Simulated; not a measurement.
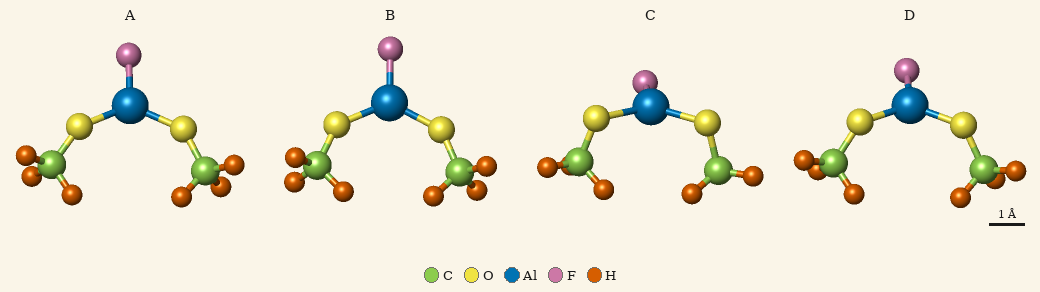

4 geometries from one relaxation of C2H6AlFO2 (coarse preliminary run), in shuffled order. The picture is a ball-and-stick view, seen at a tilt.

The start comes from a force field.

The calculation used RKS PBE-D4/def2-SVP. (force threshold 0.03 eV/Å; at most 200 steps)

**Put them in the order of the run, from the start to the converged end.**

C, D, A, B. They are steps 0, 3, 6, 12, at +29.9 kcal/mol, +4.81 kcal/mol, +0.68 kcal/mol relative to the last. After 11 accepted moves (12 points after the start) the energy has fallen by 29.9 kcal/mol. Largest force component: 2.9 eV/Å at the start, 0.0053 eV/Å at the end. The line search rejected the trial step at point 11 of the run, counted from 0. The forces were under the threshold at step 9 (counted from 0), but the run went on from there. The F atom moves most after the best rigid fit: 1.26 Å. Largest moves by element: F 1.26 Å, O 0.87 Å, H 0.75 Å, Al 0.32 Å, C 0.12 Å. Some distances before and after: Al–O 1.872 → 1.696 Å, Al–F 1.839 → 1.666 Å, Al–O 1.836 → 1.695 Å, C–O 1.465 → 1.400 Å. Bond angles that change, for instance: C–O–Al 109.2° → 140.0°, Al–O–C 110.5° → 139.5°, O–C–H 103.6° → 110.5°. Among other motions, groups turn about Al–O by about 90°, Al–O by about 90°, C–O by about 55°.

Run time: a run of the calculation behind this (12 atoms in its input) took 7 s of wall time on 4 threads of AMD EPYC 9R45. Command: `dft run in.yaml --threads 4 --pin off --events-out ev --progress --plain --max-ram 10444MiB`. The host was shared with other jobs. The program was a development build.
